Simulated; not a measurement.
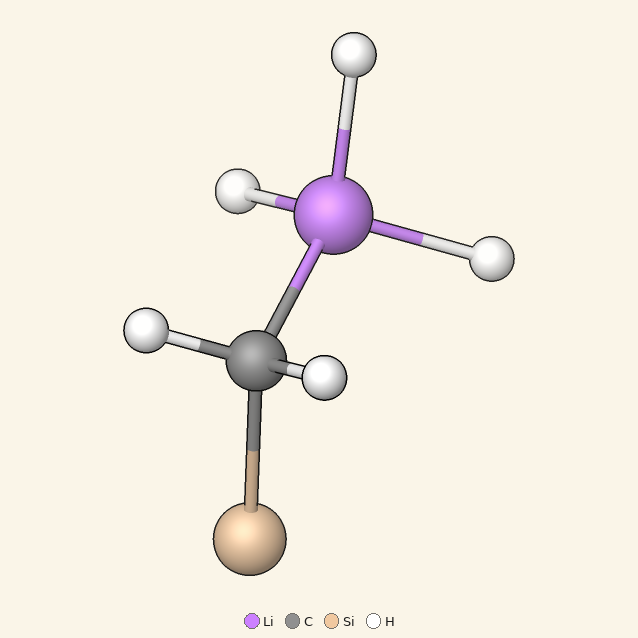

Starting geometry of the run.

Input:

```yaml
crystal:
  periodic: [false, false, false]
  atoms:
    - {symbol: Li, position_ang: [0.527457, -0.399877, 0.555786]}
    - {symbol: C, position_ang: [-0.374556, 0.465037, -0.778992]}
    - {symbol: Si, position_ang: [-2.235110, 0.670972, -0.183503]}
    - {symbol: H, position_ang: [-0.323474, -0.113689, -1.709973]}
    - {symbol: H, position_ang: [0.083157, 1.442711, -0.976306]}
    - {symbol: H, position_ang: [0.434454, 0.412204, 1.919594]}
    - {symbol: H, position_ang: [2.075012, -0.721783, 0.383882]}
    - {symbol: H, position_ang: [-0.143465, -1.806141, 0.872620]}
basis:
  gaussian: {orbitals: def2-SVP}
hamiltonian: {xc: pbe, dispersion: d4}
relax: {f_tol: 0.03, max_steps: 250}
```

It was started with:

```sh
dft run in.yaml --threads 2 --pin off --events-out ev --progress --plain --max-ram 4352MiB
```

Output (its end):

```
780 factors; their error is unknown
mean field -9188.88278945 eV, -337.6852140637 hartree, gradient 2.5e-5 eV, S^2 0.000000; 1 other end points of the search recorded, 0 dependent functions left out
the calculation of the forces begins
reference -9188.88286877 eV, -337.6852169790 hartree; 14, 14 occupied and 52, 52 virtual orbitals, 780 factors
Total energy: -9188.99370617 eV, -337.6892901779 hartree
Atom 0 at     0.173458    -0.569824     0.252534 Å, force    -0.004377     0.001320     0.001525 eV/Å
Atom 1 at    -0.658831     0.673806    -1.042358 Å, force     0.025250    -0.010326     0.013008 eV/Å
Atom 2 at    -1.486437     1.211190     0.464992 Å, force     0.009397    -0.005031    -0.000032 eV/Å
Atom 3 at    -1.106038     1.069204    -1.972793 Å, force    -0.016878     0.005550    -0.006130 eV/Å
Atom 4 at     0.283576     0.149437    -1.364459 Å, force    -0.000818     0.000452     0.002556 eV/Å
Atom 5 at    -0.547637     0.370405     1.496214 Å, force    -0.009793     0.004075    -0.005645 eV/Å
Atom 6 at     1.590043    -1.275918     1.438515 Å, force     0.003544    -0.008818    -0.018610 eV/Å
Atom 7 at     1.795341    -1.678866     0.810462 Å, force    -0.006324     0.012778     0.013328 eV/Å
Dipole moment:     0.816555    -0.807437     0.006552 e Å
```

The run behind this (8 atoms in its input) needed 1.9 min on 2 threads of AMD EPYC 7571. The host was shared with other jobs. The program was a development build.
